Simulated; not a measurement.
Run report: TaH$_{3}$BrClO$_{2}$F$_{2}$, molecular dynamics (part 1 of 3)

TaH$_{3}$BrClO$_{2}$F$_{2}$, computed with RKS PBE/def2-SVP.

It belongs to a series of runs on one base structure; here: dynamics from the highest image of the converged band.

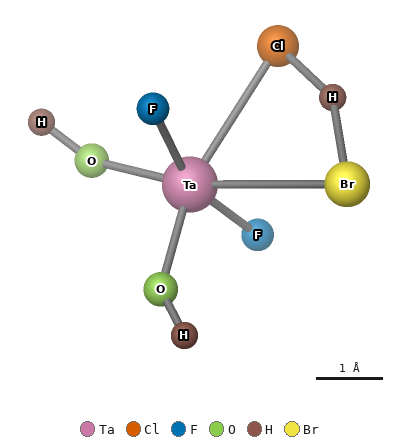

The input geometry (ball-and-stick view, seen at a tilt). Sticks mark near contacts. Bond lengths as drawn: Br–H 1.73 Å, Br–Ta 2.82 Å, Cl–H 1.57 Å, Cl–Ta 2.62 Å, F–Ta 1.90 to 1.91 Å, H–O 0.97 Å and O–Ta 1.88 Å.

## Key numbers

| quantity | value |
| --- | --- |
| outcome | finished |
| mean temperature over the second half | 61 K |
| trajectory | 200 steps, 100 fs |
| ensemble | nve |
| temperature in the input | 100.0 K |
| time step | 0.5 fs |
| potential energy (last step) | −93662.0685 eV |
| mean-field energy (last step) | −93662.0685 eV |
| largest force (length of the vector) (last step) | 0.656 eV/Å |
| hardware | 4 threads of Intel Xeon (Sapphire Rapids), 32 GiB of memory available, shared host |
| wall time | 5.7 min (CPU time 21 min) |
| peak memory | 0.28 GiB |

## Remarks

So short a trajectory is not equilibrated.

## Input
```yaml
crystal:
  periodic: [false, false, false]
  atoms:
    - { symbol: Ta, position_ang: [-0.135179, -0.239938, 0.285189] }
    - { symbol: Cl, position_ang: [2.371978, 0.499439, 0.182396] }
    - { symbol: F, position_ang: [0.104072, 0.20222, 2.124789] }
    - { symbol: F, position_ang: [0.232587, -0.754394, -1.506271] }
    - { symbol: O, position_ang: [-0.857287, 1.447347, -0.139455] }
    - { symbol: H, position_ang: [-1.015481, 2.286033, 0.328718] }
    - { symbol: O, position_ang: [-1.651663, -1.3208, 0.508774] }
    - { symbol: H, position_ang: [-1.93451, -2.242828, 0.62815] }
    - { symbol: Br, position_ang: [1.456186, -2.461868, 0.969335] }
    - { symbol: H, position_ang: [2.322896, -1.012112, 0.602875] }
basis:
  gaussian: { orbitals: def2-SVP }
hamiltonian:
  xc: pbe
md:
  timestep: 0.5
  n_steps: 200
  ensemble: nve
  temperature: 100.0
  initial_velocities: maxwell_boltzmann
  seed: 7067
```

Launch command:
```bash
dft run input.yaml --threads 4 --pin off --max-ram 5120MiB --backend cpu --events-out ev --progress --plain --runs-dir out
```

## The program's output
```
Engine: dft, x86_64-unknown-linux-gnu
Functional definition: PBE
  parameter kappa = 0.804
  parameter beta = 0.06672455060314922
  exchange = pbe_x(kappa = kappa, mu = beta*pi^2/3)
  correlation = pbe_c(beta = beta)
1600 factors; their error is unknown
mean field evaluation 1: about -93647.2161 eV, gradient 9.3e1 eV
mean field evaluation 2: about -93389.7019 eV, gradient 3.2e2 eV
mean field evaluation 4: about -93660.2197 eV, gradient 3.4e1 eV
mean field evaluation 8: about -93662.1769 eV, gradient 1.1e0 eV
mean field evaluation 16: about -93662.0647 eV, gradient 2.2e-3 eV
mean field -93662.06469131 eV, -3442.0173909779 hartree, gradient 2.9e-5 eV, S^2 0.000000; 0 other end points of the search recorded, 0 dependent functions left out
the calculation of the forces begins
reference -93662.06475697 eV, -3442.0173933909 hartree; 51, 51 occupied and 102, 102 virtual orbitals, 1600 factors
md step     0: t =     0.00 fs  T =   100.0 K  F+E_penalty+E_count = -93662.06469131 eV  E_kin = 0.103408 eV  conserved = -93661.96128331 eV  (32 SCF iters)
these checks for a lower state are left out or cut short: starts, cluster_reference, orbital_swaps, neighbouring_geometries, increment
1600 factors; their error is unknown
mean field -93662.06452112 eV, -3442.0173847237 hartree, gradient 1.5e-5 eV, S^2 0.000000; 0 other end points of the search recorded, 0 dependent functions left out
the calculation of the forces begins
reference -93662.06458679 eV, -3442.0173871368 hartree; 51, 51 occupied and 102, 102 virtual orbitals, 1600 factors
md step     1: t =     0.50 fs  T =    99.8 K  F+E_penalty+E_count = -93662.06452112 eV  E_kin = 0.103239 eV  conserved = -93661.96128169 eV  (31 SCF iters)
[... from here on the SCF iterations and repeated set-up lines of each step are left out, up to the last step ...]
md step     2: t =     1.00 fs  T =    99.2 K  F+E_penalty+E_count = -93662.06388771 eV  E_kin = 0.102612 eV  conserved = -93661.96127535 eV  (32 SCF iters)
md step     3: t =     1.50 fs  T =    98.3 K  F+E_penalty+E_count = -93662.06289449 eV  E_kin = 0.101627 eV  conserved = -93661.96126744 eV  (31 SCF iters)
md step     4: t =     2.00 fs  T =    97.1 K  F+E_penalty+E_count = -93662.06166934 eV  E_kin = 0.100408 eV  conserved = -93661.96126152 eV  (31 SCF iters)
md step     5: t =     2.50 fs  T =    95.8 K  F+E_penalty+E_count = -93662.06030929 eV  E_kin = 0.099049 eV  conserved = -93661.96125982 eV  (32 SCF iters)
md step     6: t =     3.00 fs  T =    94.4 K  F+E_penalty+E_count = -93662.05884497 eV  E_kin = 0.097583 eV  conserved = -93661.96126236 eV  (31 SCF iters)
md step     7: t =     3.50 fs  T =    92.8 K  F+E_penalty+E_count = -93662.05724034 eV  E_kin = 0.095973 eV  conserved = -93661.96126690 eV  (31 SCF iters)
md step     8: t =     4.00 fs  T =    91.1 K  F+E_penalty+E_count = -93662.05542809 eV  E_kin = 0.094158 eV  conserved = -93661.96126988 eV  (32 SCF iters)
md step     9: t =     4.50 fs  T =    89.1 K  F+E_penalty+E_count = -93662.05336436 eV  E_kin = 0.092096 eV  conserved = -93661.96126823 eV  (32 SCF iters)
md step    10: t =     5.00 fs  T =    86.9 K  F+E_penalty+E_count = -93662.05107686 eV  E_kin = 0.089816 eV  conserved = -93661.96126102 eV  (31 SCF iters)
md step    11: t =     5.50 fs  T =    84.5 K  F+E_penalty+E_count = -93662.04868093 eV  E_kin = 0.087431 eV  conserved = -93661.96124960 eV  (31 SCF iters)
md step    12: t =     6.00 fs  T =    82.3 K  F+E_penalty+E_count = -93662.04635475 eV  E_kin = 0.085117 eV  conserved = -93661.96123797 eV  (31 SCF iters)
md step    13: t =     6.50 fs  T =    80.3 K  F+E_penalty+E_count = -93662.04428024 eV  E_kin = 0.083050 eV  conserved = -93661.96123012 eV  (31 SCF iters)
md step    14: t =     7.00 fs  T =    78.7 K  F+E_penalty+E_count = -93662.04258030 eV  E_kin = 0.081352 eV  conserved = -93661.96122847 eV  (31 SCF iters)
md step    15: t =     7.50 fs  T =    77.4 K  F+E_penalty+E_count = -93662.04128211 eV  E_kin = 0.080050 eV  conserved = -93661.96123249 eV  (31 SCF iters)
md step    16: t =     8.00 fs  T =    76.5 K  F+E_penalty+E_count = -93662.04032575 eV  E_kin = 0.079087 eV  conserved = -93661.96123905 eV  (31 SCF iters)
md step    17: t =     8.50 fs  T =    75.8 K  F+E_penalty+E_count = -93662.03961177 eV  E_kin = 0.078368 eV  conserved = -93661.96124426 eV  (33 SCF iters)
md step    18: t =     9.00 fs  T =    75.3 K  F+E_penalty+E_count = -93662.03906152 eV  E_kin = 0.077816 eV  conserved = -93661.96124541 eV  (33 SCF iters)
md step    19: t =     9.50 fs  T =    74.9 K  F+E_penalty+E_count = -93662.03865867 eV  E_kin = 0.077416 eV  conserved = -93661.96124232 eV  (32 SCF iters)
md step    20: t =    10.00 fs  T =    74.7 K  F+E_penalty+E_count = -93662.03845204 eV  E_kin = 0.077215 eV  conserved = -93661.96123724 eV  (33 SCF iters)
md step    21: t =    10.50 fs  T =    74.7 K  F+E_penalty+E_count = -93662.03852066 eV  E_kin = 0.077287 eV  conserved = -93661.96123362 eV  (32 SCF iters)
md step    22: t =    11.00 fs  T =    75.1 K  F+E_penalty+E_count = -93662.03892014 eV  E_kin = 0.077686 eV  conserved = -93661.96123439 eV  (32 SCF iters)
md step    23: t =    11.50 fs  T =    75.8 K  F+E_penalty+E_count = -93662.03963693 eV  E_kin = 0.078396 eV  conserved = -93661.96124054 eV  (32 SCF iters)
md step    24: t =    12.00 fs  T =    76.7 K  F+E_penalty+E_count = -93662.04057240 eV  E_kin = 0.079322 eV  conserved = -93661.96125050 eV  (31 SCF iters)
md step    25: t =    12.50 fs  T =    77.7 K  F+E_penalty+E_count = -93662.04156570 eV  E_kin = 0.080305 eV  conserved = -93661.96126109 eV  (31 SCF iters)
md step    26: t =    13.00 fs  T =    78.5 K  F+E_penalty+E_count = -93662.04244545 eV  E_kin = 0.081177 eV  conserved = -93661.96126866 eV  (32 SCF iters)
md step    27: t =    13.50 fs  T =    79.1 K  F+E_penalty+E_count = -93662.04308851 eV  E_kin = 0.081818 eV  conserved = -93661.96127058 eV  (31 SCF iters)
md step    28: t =    14.00 fs  T =    79.5 K  F+E_penalty+E_count = -93662.04345945 eV  E_kin = 0.082193 eV  conserved = -93661.96126682 eV  (32 SCF iters)
md step    29: t =    14.50 fs  T =    79.6 K  F+E_penalty+E_count = -93662.04361032 eV  E_kin = 0.082350 eV  conserved = -93661.96126010 eV  (31 SCF iters)
md step    30: t =    15.00 fs  T =    79.7 K  F+E_penalty+E_count = -93662.04363963 eV  E_kin = 0.082385 eV  conserved = -93661.96125433 eV  (31 SCF iters)
md step    31: t =    15.50 fs  T =    79.7 K  F+E_penalty+E_count = -93662.04363128 eV  E_kin = 0.082378 eV  conserved = -93661.96125285 eV  (32 SCF iters)
md step    32: t =    16.00 fs  T =    79.6 K  F+E_penalty+E_count = -93662.04360378 eV  E_kin = 0.082347 eV  conserved = -93661.96125647 eV  (32 SCF iters)
md step    33: t =    16.50 fs  T =    79.5 K  F+E_penalty+E_count = -93662.04349790 eV  E_kin = 0.082235 eV  conserved = -93661.96126313 eV  (31 SCF iters)
md step    34: t =    17.00 fs  T =    79.2 K  F+E_penalty+E_count = -93662.04320821 eV  E_kin = 0.081939 eV  conserved = -93661.96126905 eV  (31 SCF iters)
md step    35: t =    17.50 fs  T =    78.7 K  F+E_penalty+E_count = -93662.04264153 eV  E_kin = 0.081371 eV  conserved = -93661.96127082 eV  (31 SCF iters)
md step    36: t =    18.00 fs  T =    77.9 K  F+E_penalty+E_count = -93662.04177026 eV  E_kin = 0.080503 eV  conserved = -93661.96126690 eV  (31 SCF iters)
md step    37: t =    18.50 fs  T =    76.8 K  F+E_penalty+E_count = -93662.04065439 eV  E_kin = 0.079396 eV  conserved = -93661.96125867 eV  (31 SCF iters)
md step    38: t =    19.00 fs  T =    75.6 K  F+E_penalty+E_count = -93662.03942068 eV  E_kin = 0.078171 eV  conserved = -93661.96124931 eV  (31 SCF iters)
md step    39: t =    19.50 fs  T =    74.4 K  F+E_penalty+E_count = -93662.03821206 eV  E_kin = 0.076969 eV  conserved = -93661.96124265 eV  (31 SCF iters)
md step    40: t =    20.00 fs  T =    73.4 K  F+E_penalty+E_count = -93662.03713000 eV  E_kin = 0.075889 eV  conserved = -93661.96124108 eV  (31 SCF iters)
md step    41: t =    20.50 fs  T =    72.5 K  F+E_penalty+E_count = -93662.03619731 eV  E_kin = 0.074953 eV  conserved = -93661.96124460 eV  (31 SCF iters)
md step    42: t =    21.00 fs  T =    71.7 K  F+E_penalty+E_count = -93662.03535715 eV  E_kin = 0.074106 eV  conserved = -93661.96125093 eV  (33 SCF iters)
md step    43: t =    21.50 fs  T =    70.8 K  F+E_penalty+E_count = -93662.03450828 eV  E_kin = 0.073252 eV  conserved = -93661.96125668 eV  (31 SCF iters)
md step    44: t =    22.00 fs  T =    69.9 K  F+E_penalty+E_count = -93662.03355970 eV  E_kin = 0.072302 eV  conserved = -93661.96125819 eV  (32 SCF iters)
md step    45: t =    22.50 fs  T =    68.9 K  F+E_penalty+E_count = -93662.03248188 eV  E_kin = 0.071227 eV  conserved = -93661.96125481 eV  (32 SCF iters)
md step    46: t =    23.00 fs  T =    67.8 K  F+E_penalty+E_count = -93662.03132421 eV  E_kin = 0.070077 eV  conserved = -93661.96124762 eV  (31 SCF iters)
md step    47: t =    23.50 fs  T =    66.7 K  F+E_penalty+E_count = -93662.03019453 eV  E_kin = 0.068954 eV  conserved = -93661.96124031 eV  (31 SCF iters)
md step    48: t =    24.00 fs  T =    65.7 K  F+E_penalty+E_count = -93662.02920419 eV  E_kin = 0.067968 eV  conserved = -93661.96123663 eV  (32 SCF iters)
md step    49: t =    24.50 fs  T =    65.0 K  F+E_penalty+E_count = -93662.02840956 eV  E_kin = 0.067171 eV  conserved = -93661.96123871 eV  (31 SCF iters)
md step    50: t =    25.00 fs  T =    64.3 K  F+E_penalty+E_count = -93662.02777948 eV  E_kin = 0.066534 eV  conserved = -93661.96124587 eV  (32 SCF iters)
md step    51: t =    25.50 fs  T =    63.8 K  F+E_penalty+E_count = -93662.02720663 eV  E_kin = 0.065952 eV  conserved = -93661.96125470 eV  (31 SCF iters)
md step    52: t =    26.00 fs  T =    63.1 K  F+E_penalty+E_count = -93662.02655810 eV  E_kin = 0.065297 eV  conserved = -93661.96126117 eV  (32 SCF iters)
md step    53: t =    26.50 fs  T =    62.3 K  F+E_penalty+E_count = -93662.02573716 eV  E_kin = 0.064475 eV  conserved = -93661.96126232 eV  (31 SCF iters)
md step    54: t =    27.00 fs  T =    61.4 K  F+E_penalty+E_count = -93662.02472682 eV  E_kin = 0.063468 eV  conserved = -93661.96125838 eV  (31 SCF iters)
md step    55: t =    27.50 fs  T =    60.3 K  F+E_penalty+E_count = -93662.02359187 eV  E_kin = 0.062340 eV  conserved = -93661.96125139 eV  (31 SCF iters)
md step    56: t =    28.00 fs  T =    59.2 K  F+E_penalty+E_count = -93662.02244465 eV  E_kin = 0.061200 eV  conserved = -93661.96124514 eV  (32 SCF iters)
md step    57: t =    28.50 fs  T =    58.2 K  F+E_penalty+E_count = -93662.02138845 eV  E_kin = 0.060146 eV  conserved = -93661.96124225 eV  (31 SCF iters)
md step    58: t =    29.00 fs  T =    57.3 K  F+E_penalty+E_count = -93662.02047034 eV  E_kin = 0.059226 eV  conserved = -93661.96124425 eV  (31 SCF iters)
md step    59: t =    29.50 fs  T =    56.5 K  F+E_penalty+E_count = -93662.01966023 eV  E_kin = 0.058410 eV  conserved = -93661.96124995 eV  (31 SCF iters)
md step    60: t =    30.00 fs  T =    55.7 K  F+E_penalty+E_count = -93662.01886895 eV  E_kin = 0.057613 eV  conserved = -93661.96125636 eV  (32 SCF iters)
md step    61: t =    30.50 fs  T =    54.9 K  F+E_penalty+E_count = -93662.01799541 eV  E_kin = 0.056735 eV  conserved = -93661.96125992 eV  (32 SCF iters)
md step    62: t =    31.00 fs  T =    53.9 K  F+E_penalty+E_count = -93662.01698193 eV  E_kin = 0.055724 eV  conserved = -93661.96125831 eV  (32 SCF iters)
md step    63: t =    31.50 fs  T =    52.8 K  F+E_penalty+E_count = -93662.01585090 eV  E_kin = 0.054599 eV  conserved = -93661.96125159 eV  (34 SCF iters)
md step    64: t =    32.00 fs  T =    51.7 K  F+E_penalty+E_count = -93662.01470340 eV  E_kin = 0.053461 eV  conserved = -93661.96124233 eV  (32 SCF iters)
md step    65: t =    32.50 fs  T =    50.7 K  F+E_penalty+E_count = -93662.01367879 eV  E_kin = 0.052444 eV  conserved = -93661.96123477 eV  (32 SCF iters)
md step    66: t =    33.00 fs  T =    50.0 K  F+E_penalty+E_count = -93662.01289243 eV  E_kin = 0.051660 eV  conserved = -93661.96123216 eV  (32 SCF iters)
md step    67: t =    33.50 fs  T =    49.5 K  F+E_penalty+E_count = -93662.01238471 eV  E_kin = 0.051149 eV  conserved = -93661.96123543 eV  (31 SCF iters)
md step    68: t =    34.00 fs  T =    49.2 K  F+E_penalty+E_count = -93662.01210669 eV  E_kin = 0.050864 eV  conserved = -93661.96124263 eV  (32 SCF iters)
md step    69: t =    34.50 fs  T =    49.0 K  F+E_penalty+E_count = -93662.01195020 eV  E_kin = 0.050700 eV  conserved = -93661.96124996 eV  (32 SCF iters)
md step    70: t =    35.00 fs  T =    48.9 K  F+E_penalty+E_count = -93662.01180576 eV  E_kin = 0.050552 eV  conserved = -93661.96125375 eV  (32 SCF iters)
md step    71: t =    35.50 fs  T =    48.7 K  F+E_penalty+E_count = -93662.01161797 eV  E_kin = 0.050365 eV  conserved = -93661.96125254 eV  (32 SCF iters)
md step    72: t =    36.00 fs  T =    48.5 K  F+E_penalty+E_count = -93662.01140984 eV  E_kin = 0.050163 eV  conserved = -93661.96124730 eV  (31 SCF iters)
md step    73: t =    36.50 fs  T =    48.4 K  F+E_penalty+E_count = -93662.01126669 eV  E_kin = 0.050026 eV  conserved = -93661.96124103 eV  (31 SCF iters)
md step    74: t =    37.00 fs  T =    48.4 K  F+E_penalty+E_count = -93662.01128869 eV  E_kin = 0.050051 eV  conserved = -93661.96123724 eV  (31 SCF iters)
md step    75: t =    37.50 fs  T =    48.6 K  F+E_penalty+E_count = -93662.01153604 eV  E_kin = 0.050298 eV  conserved = -93661.96123825 eV  (32 SCF iters)
md step    76: t =    38.00 fs  T =    49.1 K  F+E_penalty+E_count = -93662.01199241 eV  E_kin = 0.050748 eV  conserved = -93661.96124415 eV  (32 SCF iters)
md step    77: t =    38.50 fs  T =    49.6 K  F+E_penalty+E_count = -93662.01256349 eV  E_kin = 0.051311 eV  conserved = -93661.96125274 eV  (32 SCF iters)
md step    78: t =    39.00 fs  T =    50.1 K  F+E_penalty+E_count = -93662.01311149 eV  E_kin = 0.051851 eV  conserved = -93661.96126055 eV  (32 SCF iters)
md step    79: t =    39.50 fs  T =    50.5 K  F+E_penalty+E_count = -93662.01351054 eV  E_kin = 0.052246 eV  conserved = -93661.96126415 eV  (32 SCF iters)
md step    80: t =    40.00 fs  T =    50.7 K  F+E_penalty+E_count = -93662.01369857 eV  E_kin = 0.052436 eV  conserved = -93661.96126216 eV  (32 SCF iters)
md step    81: t =    40.50 fs  T =    50.7 K  F+E_penalty+E_count = -93662.01369985 eV  E_kin = 0.052444 eV  conserved = -93661.96125580 eV  (32 SCF iters)
md step    82: t =    41.00 fs  T =    50.6 K  F+E_penalty+E_count = -93662.01360684 eV  E_kin = 0.052358 eV  conserved = -93661.96124851 eV  (32 SCF iters)
md step    83: t =    41.50 fs  T =    50.6 K  F+E_penalty+E_count = -93662.01352832 eV  E_kin = 0.052284 eV  conserved = -93661.96124407 eV  (31 SCF iters)
md step    84: t =    42.00 fs  T =    50.6 K  F+E_penalty+E_count = -93662.01353056 eV  E_kin = 0.052285 eV  conserved = -93661.96124512 eV  (32 SCF iters)
md step    85: t =    42.50 fs  T =    50.6 K  F+E_penalty+E_count = -93662.01360027 eV  E_kin = 0.052350 eV  conserved = -93661.96125076 eV  (34 SCF iters)
md step    86: t =    43.00 fs  T =    50.7 K  F+E_penalty+E_count = -93662.01365272 eV  E_kin = 0.052394 eV  conserved = -93661.96125825 eV  (32 SCF iters)
```
